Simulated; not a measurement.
# 1T-SnO2 bilayer, AA: gap against applied field, fitted and tested on a withheld row

System: 1T-SnO2 bilayer, AA, 4 O and 2 Sn in the cell. Cell as run: a = 3.216, b = 3.216, c = 24.652 Å, angles 90.0, 90.0, 120.0°, 6 atoms. From the study “1T-SnO2 bilayer (AA) in a perpendicular field”.

Method: plane-wave DFT, PBE-D3(BJ), built-in PAW; response to a field along the normal, atoms held. The program's warnings: xc potential rough in thin density. Semilocal functionals give gaps that are too small, and excitons are not included. The field series itself is without spin-orbit coupling.

The smaller of the gaps on the path and on the k-mesh, counted as 0 under 0.03 eV.

Computed values, one withheld:

```csv
applied field (V/Å),gap (eV)
-0.25,?
-0.03,2.3277
0,2.3308
0.03,2.3277
0.15,2.2542
0.25,2.1464
```

What gap should the row at applied field = -0.25 V/Å hold? Fit a suitable law to the other rows.

**Law.** A field shifts band edges to first order where they sit on different layers and to second order through mixing, so the gap is fitted as a parabola in the field. In symbols, E_g = c0 + c1 F + c2 F², with gap in eV.

**Fit.** Least squares on 5 rows gives c0 = 2.32962, c1 = -0.101323 and c2 = -2.54326.

```csv
applied field (V/Å),computed,fit,computed − fit
-0.03,2.3277,2.33037,-0.00267
0,2.3308,2.32962,0.00118
0.03,2.3277,2.32429,0.00341
0.15,2.2542,2.25720,-0.00300
0.25,2.1464,2.14534,0.00106
```

The linear term is -0.101 eV per V/Å and the quadratic one -2.54 eV per (V/Å)².

**Prediction.** At applied field = -0.25 V/Å the law predicts 2.19600 eV. The computed value is 2.1464 eV, 0.04960 below the prediction (2.3 % of it). The row lies beyond the fitted rows, so this is an extrapolation. The miss is 20 times the rms residual of the fit, 0.00246.

So the prediction fails: the law follows the fitted rows but not this one.

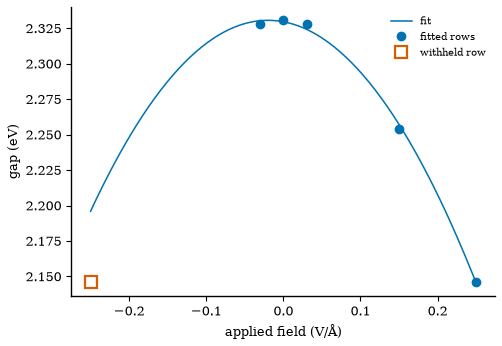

The rows, the fitted law and the withheld row.

Measured cost of this study's runs, whether or not they are used above (PBE-D3(BJ), SnO2, 6 atoms, k-mesh 18×18×1, cutoff 420 eV), all on 4 threads of Intel Xeon Platinum 8559C (Emerald Rapids), shared host:

| run | runs | wall time |
| --- | --- | --- |
| SCF, bands and DOS | 2 | 24 to 26 s each |
| SCF and bands | 4 | 10 to 12 s each |

[Logs are printed without paths, hosts, clocks, repeated set-up lines and the standing remarks that a program may print on its own settings, such as how far it seeks lower states.]

[Hosts, paths, dates, database ids (printed as entryN), source tags and the programs' standing remarks are cut or masked in the printed files.]

[Maps of the electrostatic potential energy from the program leave out the sawtooth potential of an applied field or a dipole correction, so their vacuum need not be flat; planar profiles and work functions include it.]
